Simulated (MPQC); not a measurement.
**C2H2F4 (norflurane): MP2/def2-SVP (Cartesian functions)**

What is the energy change on altering one bond length of C2H2F4 (norflurane) at MP2/def2-SVP (Cartesian functions)? 

Program for the calculation: MPQC 2.3.1.

1 further run of the same task is left out (set aside as unsound or not needed).

## (1) The molecule

C2H2F4 has 8 atoms, charge 0, and is taken as a singlet. SMILES: `FCC(F)(F)F`. Geometry: relaxed at PBE0-D4/def2-TZVP.

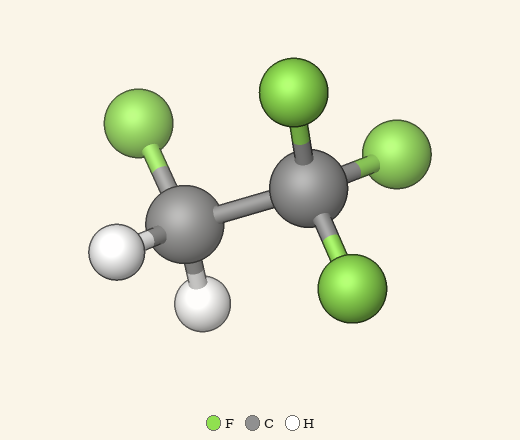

The structure, seen from a chosen angle (fluorine green, carbon grey, hydrogen white).

## (2) Energy and forces at MP2/def2-SVP (Cartesian functions)

File job.in:

```
% emacs should use -*- KeyVal -*- mode
molecule<Molecule>: (
   symmetry = auto
   unit = angstrom
   { atoms geometry } = {
      F  [ -0.224600      -1.506500       0.915200 ]
      C  [ -0.211200      -0.737800      -0.211700 ]
      C  [ 0.211200       0.674300       0.135500 ]
      F  [ 1.434400       0.711300       0.662400 ]
      F  [ 0.217100       1.411800      -0.982100 ]
      F  [ -0.624600       1.243600       1.002900 ]
      H  [ 0.502000      -1.148600      -0.930100 ]
      H  [ -1.212300      -0.705100      -0.647900 ]
   }
)
basis<GaussianBasisSet>: (
   name = "def2-SVP"
   molecule = $:molecule
   basisdir = "."
   puream = no
)
mpqc: (
   checkpoint = no
   savestate = no
   restart = no
   do_energy = yes
   do_gradient = yes
   optimize = no
   mole<MBPT2>: (
      molecule = $:molecule
      basis = $:basis
      memory = 1000000000
      method = mp
      nfzc = 0
      reference<CLHF>: (
         molecule = $:molecule
         basis = $:basis
         total_charge = 0
         memory = 1000000000
         print_evals = yes
         maxiter = 80
         guess_wavefunction<CLHF>: (
            molecule = $:molecule
            total_charge = 0
            memory = 1000000000
            value_accuracy = 1e-3
            basis<GaussianBasisSet>: (
               name = "STO-3G"
               molecule = $:molecule
            )
         )
      )
   )
)
```

The basis set def2-SVP is read from a file made from the Basis Set Exchange's data (not shown).

Command:

```sh
mpqc -o job.out job.in
```

The log of the run:

```text
MPQC: Massively Parallel Quantum Chemistry
[...]
      CLSCF::init: total charge = 0
[...]
      nbasis = 32
[...]
      iter     1 energy = -466.1015089357 delta = 3.94951e-01
[...]
  LUMO is    26   A =   0.180690
  total scf energy = -474.2951144734
[...]
  MP2 correlation energy [au]:         -1.041028637312
  MP2 energy [au]:                   -475.336143110672
[...]
Value of the MolecularEnergy: -475.3361431107
  Gradient of the MolecularEnergy:
      1   -0.0003289898
      2    0.0002720654
      3   -0.0023716345
      4   -0.0008106750
      5   -0.0008908176
      6   -0.0037211467
      7   -0.0000089100
      8   -0.0003082165
      9    0.0007091899
     10   -0.0019122557
     11    0.0014623414
     12   -0.0006576618
[...]
        symmetry = c1
[...]
```

Wall time 1.8 min (1 thread of AMD EPYC 7R13 (Zen 3), shared host); peak memory 0.55 GiB.

## (3) The distorted shape

File run.in:

```
% C2H2F4
molecule<Molecule>: (
   symmetry = auto
   unit = angstrom
   { atoms geometry } = {
      F  [ -0.124529    -1.509769     0.958803 ]
      C  [ -0.111129    -0.741069    -0.168097 ]
      C  [ 0.311271     0.671031     0.179103 ]
      F  [ 1.534471     0.708031     0.706003 ]
      F  [ 0.317171     1.408531    -0.938497 ]
      F  [ -0.524529     1.240331     1.046503 ]
      H  [ 0.602071    -1.151869    -0.886497 ]
      H  [ -1.212300    -0.705100    -0.647900 ]
   }
)
basis<GaussianBasisSet>: (
   name = "def2-SVP"
   molecule = $:molecule
   basisdir = "."
   puream = no
)
mpqc: (
   checkpoint = no
   savestate = no
   restart = no
   do_energy = yes
   do_gradient = yes
   optimize = no
   mole<MBPT2>: (
      molecule = $:molecule
      basis = $:basis
      memory = 1000000000
      method = mp
      nfzc = 0
      reference<CLHF>: (
         molecule = $:molecule
         basis = $:basis
         total_charge = 0
         memory = 1000000000
         print_evals = yes
         maxiter = 80
         guess_wavefunction<CLHF>: (
            molecule = $:molecule
            total_charge = 0
            memory = 1000000000
            value_accuracy = 1e-3
            basis<GaussianBasisSet>: (
               name = "STO-3G"
               molecule = $:molecule
            )
         )
      )
   )
)
```

The basis set def2-SVP is read from a file made from the Basis Set Exchange's data (not shown).

Command:

```sh
mpqc run.in > run.out
```

The log of the run:

```text
MPQC: Massively Parallel Quantum Chemistry
[...]
      CLSCF::init: total charge = 0
[...]
      nbasis = 32
[...]
      iter     1 energy = -466.0843833429 delta = 3.95164e-01
[...]
  LUMO is    26   A =   0.172832
  total scf energy = -474.2878035710
[...]
  MP2 correlation energy [au]:         -1.042589803452
  MP2 energy [au]:                   -475.330393374469
[...]
Value of the MolecularEnergy: -475.3303933745
  Gradient of the MolecularEnergy:
      1    0.0001786343
      2   -0.0011582554
      3    0.0000064887
      4    0.0473406326
      5   -0.0006807818
      6    0.0149458200
      7    0.0026219243
      8   -0.0015505486
      9    0.0013468304
     10   -0.0019090459
     11    0.0019825634
     12   -0.0005369058
[...]
        symmetry = c1
[...]
```

Run time: 1.9 min. Hardware: 1 thread of AMD EPYC 7R13 (Zen 3), shared host; peak memory 0.54 GiB.

## (4) Outcome

At MP2/def2-SVP (Cartesian functions):

| quantity | value |
| --- | --- |
| first shape: total energy | -475.33614 Eh |
| first shape: HOMO energy (Hartree–Fock orbitals) | -15.22 eV |
| first shape: LUMO energy (Hartree–Fock orbitals) | 4.92 eV |
| first shape: HOMO–LUMO gap (Hartree–Fock orbitals) | 20.14 eV |
| first shape: correlation energy | -1041.0 mEh |
| first shape: largest force on an atom | 0.201 eV/Å |
| distorted shape: total energy | -475.33039 Eh |
| distorted shape: HOMO energy (Hartree–Fock orbitals) | -15.01 eV |
| distorted shape: LUMO energy (Hartree–Fock orbitals) | 4.70 eV |
| distorted shape: HOMO–LUMO gap (Hartree–Fock orbitals) | 19.71 eV |
| distorted shape: correlation energy | -1042.6 mEh |
| distorted shape: largest force on an atom | 2.727 eV/Å |
| energy change with the C2–H8 bond stretched from 1.092 to 1.202 Å | 0.156 eV |

In words: With the C2–H8 bond stretched from 1.092 to 1.202 Å the energy rises by 0.16 eV (15.1 kJ/mol). The first shape isn't relaxed at this level, so the change isn't measured from a minimum.
